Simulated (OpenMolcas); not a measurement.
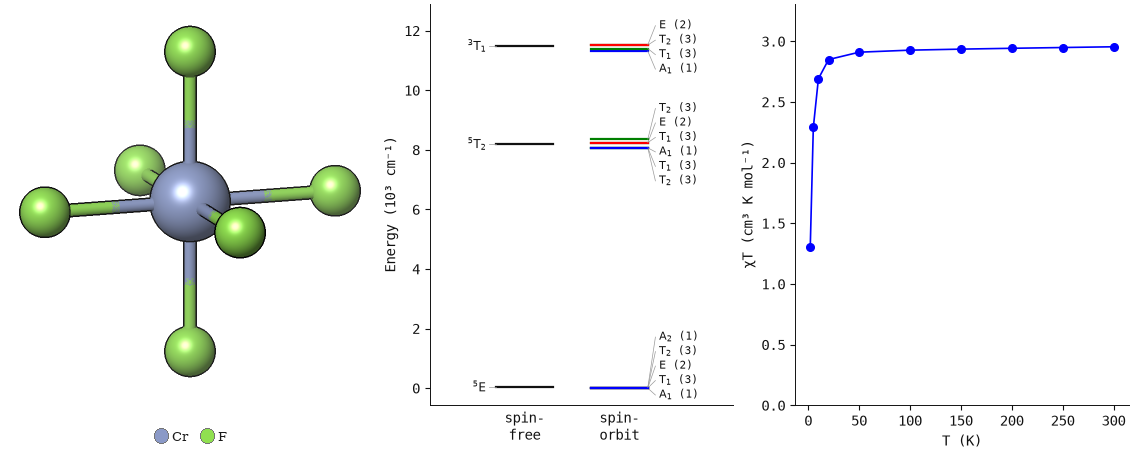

Cr²⁺ (3d⁴) as a dopant in Cs₂NaYF₆, a cluster with its 6 nearest F⁻ at 2.178 Å (octahedron) embedded in model potentials and point charges; the geometry was set, not optimised, and its levels and susceptibility. Labels give the representation in O, Td, D4 or D3 as the site allows (double group for half-integer spin) where it could be assigned and, in brackets, the degeneracy; spin-free states, where drawn, share the zero of the spin-orbit levels. The calculation used state-averaged SS-CASPT2, IPEA shift 0.25, imaginary shift 0.1 hartree, closed shells 3s 3p correlated, active space 4 electrons in the shell 3d, basis ANO-RCC-VTZP on the metal and ANO-RCC-VDZP on the ligands, DKH2 scalar Hamiltonian, spin-orbit coupling by RASSI with atomic mean-field integrals (OpenMolcas). Powder susceptibility by Van Vleck's formula.

> What does the figure show?

The ground level is A₁, non-degenerate, 100 % from states of spin multiplicity 5. The next level lies at 5.9 cm⁻¹ (T₁). The lowest spin-free state is ⁵E, from the free-ion D term; of the same spin there follows at 8,170 cm⁻¹ (⁵T₂) above it. χT is 1.31 cm³ K mol⁻¹ at 2 K and 2.95 at 300 K, an effective moment of 4.86 μB.

Limits of the model: orbital doublet at a regular site, Jahn-Teller distortion not allowed for; small active space favours high spin, ground spin may be wrong; the geometry is set by hand, with no relaxation and no charge compensation.

Timing: the OpenMolcas run behind this (15 atoms in its input) needed 5.7 min (wall time) on one thread of Arm Neoverse V2. Launch command: `OMP_NUM_THREADS=1 MOLCAS_MEM=2457 MOLCAS_PROJECT=a pymolcas a.inp > a.log`. The host was shared, so the time is rough.
